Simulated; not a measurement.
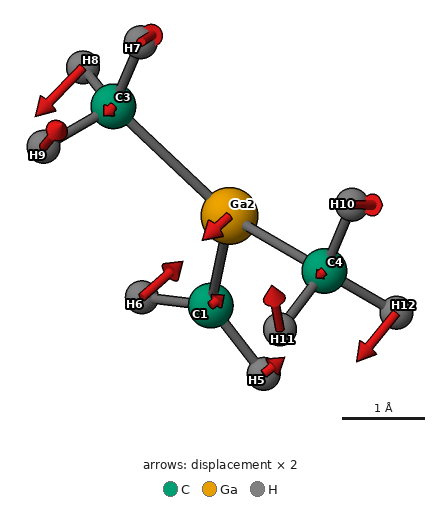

This is a relaxation of C3H8Ga (multiplicity 2). The starting structure is drawn; red arrows show the displacements, 2 times their true length. The two geometries are superimposed by the best rigid fit.

The picture is a ball-and-stick view, seen from a free direction.

It is one of the separated products of a reaction.

These are results of an electronic-structure code, UKS PBE0-D4/def2-TZVP, not measurements.

Input
```yaml
crystal:
  periodic: [false, false, false]
  atoms:
    - {symbol: C, position_ang: [-0.849045, -1.759060, 1.413932]}
    - {symbol: Ga, position_ang: [-0.659511, -0.002823, 0.535582]}
    - {symbol: C, position_ang: [-1.496812, 0.186585, -1.255919]}
    - {symbol: C, position_ang: [-0.283465, 1.588528, 1.648130]}
    - {symbol: H, position_ang: [-0.526160, -1.968771, 2.433482]}
    - {symbol: H, position_ang: [-1.370081, -2.605710, 0.967009]}
    - {symbol: H, position_ang: [-1.083708, 1.024574, -1.823588]}
    - {symbol: H, position_ang: [-1.398057, -0.720137, -1.859128]}
    - {symbol: H, position_ang: [-2.567912, 0.378027, -1.139990]}
    - {symbol: H, position_ang: [0.152723, 2.397676, 1.056592]}
    - {symbol: H, position_ang: [-1.205359, 1.973064, 2.093783]}
    - {symbol: H, position_ang: [0.404291, 1.351661, 2.463008]}
basis:
  gaussian: {orbitals: def2-TZVP}
magnetization: {spin_polarized: true, initial_magnetization: 1}
hamiltonian: {xc: pbe0, dispersion: d4}
relax: {f_tol: 0.005, max_steps: 200}
```

Command:
```bash
dft run in.yaml --threads 4 --pin off --events-out ev --progress --plain --max-ram 66560MiB --backend cuda --devices 0, --max-vram 37GiB
```

What did the optimiser do to the structure, and how much energy did it gain?

Answer. The atom that moves furthest after the best rigid fit is H8 (0.43 Å). By element the largest moves are H 0.43 Å, Ga 0.24 Å, C 0.12 Å. Among the contacts that change: C1–Ga2 1.973 → 1.946 Å, Ga2–C3 1.987 → 1.972 Å, Ga2–C4 1.978 → 1.972 Å. Bond angles that change, for instance: C1–Ga2–C3 116.5° → 119.5°. Among other motions, groups turn about Ga2–C3 by about 25°, Ga2–C4 by about 25°. After 29 accepted moves (36 points after the start) the energy has fallen by 0.094 eV. Largest force component: 0.98 eV/Å at the start, 0.0013 eV/Å at the end. The line search rejected the trial steps at points 9, 16, 18, 20, 27, 34, 35 of the run, counted from 0. The forces were under the threshold at step 5 (counted from 0), but the run went on from there.

Cost: the PBE0-D4/def2-TZVP relaxation behind this (12 atoms in its input) took 84 s (wall time) on one NVIDIA H100 GPU, with 4 threads of AMD EPYC 7R13. The host and GPU were shared with other jobs. The program was a development build.
